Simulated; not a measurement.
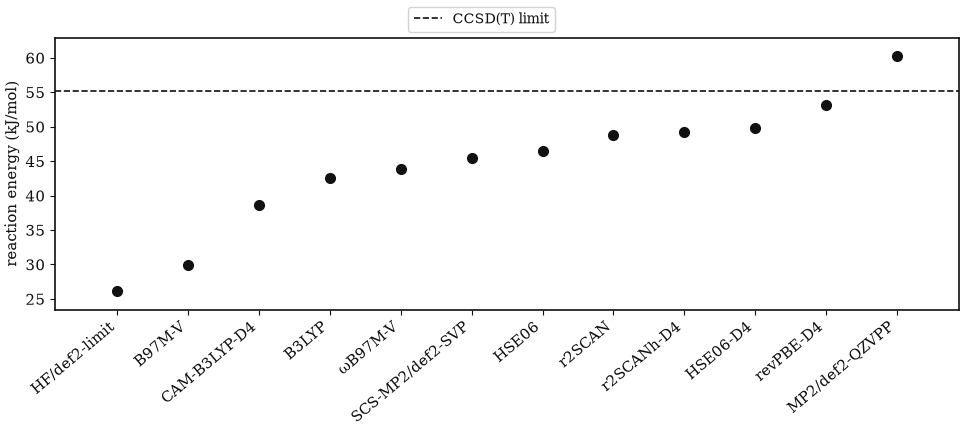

Electronic reaction energy of CH₅FGeSiZn ([F][Zn][GeH]1[CH2][SiH2]1) + H₂ ([H][H]) → ZnHF ([F][ZnH]) + CH₆GeSi ([CH2]1[SiH2][GeH2]1) (SMILES in brackets) at several levels (functionals in def2-TZVPP unless a basis is named), isolated molecules at PBE0-D4 triple-zeta geometries, minima by their frequencies, no zero-point or thermal terms. The line is frozen-core CCSD(T) at the basis limit (MP2 extrapolated from triple and quadruple zeta, plus CCSD(T) less MP2 in a smaller set). Choice of cores on heavy atoms: Zn/Cu 3s3p. No dispersion term is added to B3LYP, HSE06 and r2SCAN. The distance of SCS-MP2/def2-SVP and MP2/def2-QZVPP to the limit includes basis error. The limit lies 10.8 kJ/mol from CCSD(T)/def2-TZVPP, so the line itself is uncertain by a part of that.

> What range do the values span, the line included?

From 26.2 kJ/mol (HF/def2-limit) to 60.2 kJ/mol (MP2/def2-QZVPP).

> What do zero-point energy and temperature add?

Zero-point change 7.5 kJ/mol; at 298.15 K and 1 bar the CCSD(T) limit plus thermal terms gives an enthalpy of reaction of 56.1 and a free energy of 51.1 kJ/mol (harmonic PBE0-D4 modes, ideal gas).

Note: no scalar relativity up to krypton; outer-core shells are correlated without core-valence functions, which makes the correlated values less sure; one conformer of each flexible molecule.
